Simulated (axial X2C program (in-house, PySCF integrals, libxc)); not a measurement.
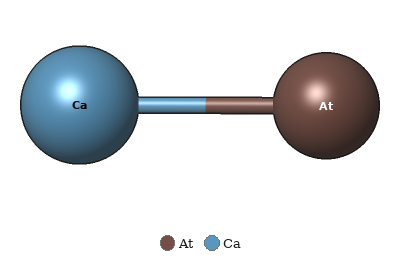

The molecule at the reference distance of 2.798 Å.

Relativistic diatomic calculation for AtCa⁺

- system: AtCa⁺, single determinant with M_S = 0 and |Λ| = 0.
- method: PBE0, spin-free X2C-1e, At dyall-cv3z, Ca dyall-cv3z (cores contracted) (axial X2C program (in-house, PySCF integrals, libxc))

**Results in brief**

| quantity | value |
| --- | --- |
| outcome | converged |
| bond length rₑ | 2.765 Å |
| ωₑ | 272.5 cm⁻¹ |
| energy at the minimum | −23553.83876 hartree |
| depth below the fragments | 3.06 eV |
| hardware | 1 thread of Arm Neoverse V2, 24 GiB of memory available, shared host |
| wall time | 9.3 s |
| peak memory | 0.65 GiB |

**The input**
```
{"zs": [85, 20], "q": 1, "bas": ["dyall-cv3z", "dyall-cv3z"], "levels": ["PBE0", "HF", "PBE"], "cc": true, "r0": 3.18, "thr": -1.0, "nmax": 90, "npts": 10, "nst": 2, "ntry": 6}
```

The line is the task of a batch: nuclear charges, charge, bases, the levels to run, a first guess of the distance and further settings. This report covers PBE0 without spin-orbit coupling. The log is that of the reference distance 2.798 Å, started from orbitals converged before.

The run was one of a batch that the task file lists, launched with:
```bash
python <driver script> task.json out
```

**Log**
```
spin-free X2C-1e  PBE0
basis functions 253  fitting functions 1161  grid points 5806
iter        total energy     max residual
   1     -23553.838586025     9.84e-05
   2     -23553.838586122     2.02e-05
   3     -23553.838586127     1.24e-05
converged
one-electron -32779.95185099  Coulomb 9361.66567682  exact exchange -112.54371942  xc functional -344.52451047  nuclear repulsion 321.51581793
```

**The points of the curve**

| R (Å) | E (hartree) | dipole (D; origin at the first atom, positive when the second is positive) | highest filled (eV) | lowest empty (eV) |
| --- | --- | --- | --- | --- |
| 2.434 | −23553.811668 | 14.33 | −11.83 | −6.83 |
| 2.546 | −23553.828378 | 15.19 | −11.56 | −6.92 |
| 2.630 | −23553.835171 | 15.85 | −11.38 | −7.01 |
| 2.714 | −23553.838290 | 16.50 | −11.20 | −7.10 |
| 2.798 | −23553.838586 | 17.16 | −11.04 | −7.19 |
| 2.896 | −23553.836262 | 17.91 | −10.86 | −7.29 |
| 2.994 | −23553.831842 | 18.65 | −10.69 | −7.40 |
| 3.120 | −23553.824082 | 19.59 | −10.50 | −7.54 |
| 3.274 | −23553.812715 | 20.68 | −10.29 | −7.70 |
| 3.498 | −23553.794718 | 22.15 | −10.05 | −7.91 |

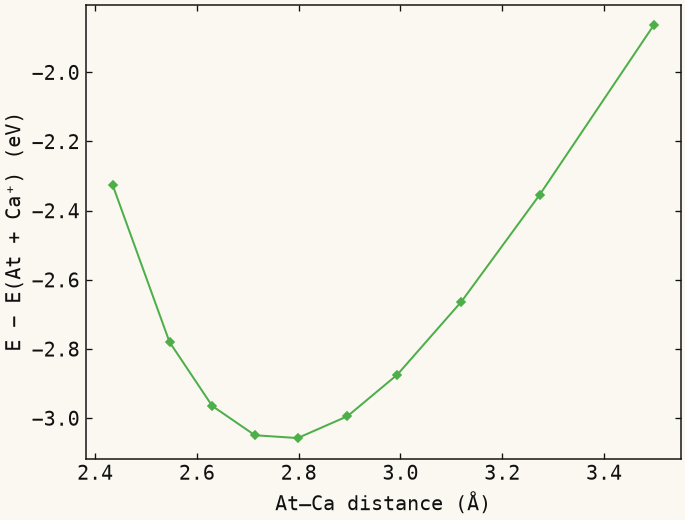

Energy at 10 bond lengths, for one set of occupations held fixed; the line joins the points. A polynomial of degree 6 through 9 points gives rₑ = 2.765 Å, ωₑ = 272.5 cm⁻¹, ωₑxₑ = 0.53 cm⁻¹ and Bₑ = 0.06566 cm⁻¹. The minimum lies 3.06 eV below At + Ca⁺, each computed as one determinant at the same level.

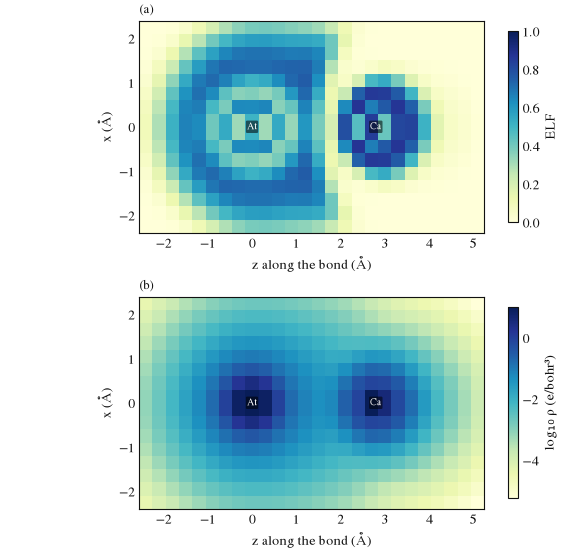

(a) electron localisation function; (b) electron density on a logarithmic scale, in a plane that holds the axis, at 2.80 Å, on points 0.3 Å apart (one half computed, the other mirrored); the structure near the nuclei is finer than these points.

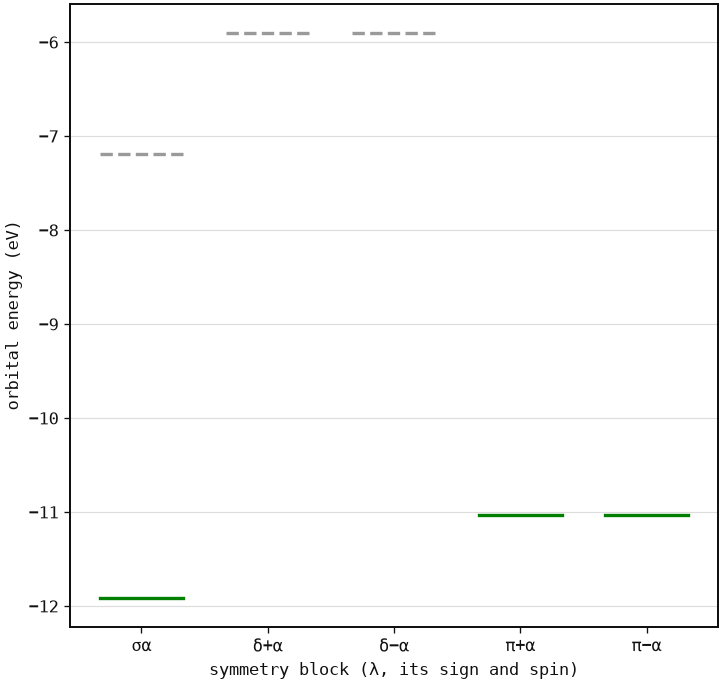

Orbital energies near the frontier at 2.80 Å, filled (solid) and empty (dashed); a label such as π−α means λ = −1 and α spin, and the β levels equal the α ones. The highest filled orbital (π−α; 84 % At p, 9 % Ca d) lies at −11.04 eV, the lowest empty one (σα; 70 % Ca s, 15 % Ca p) at −7.19 eV.
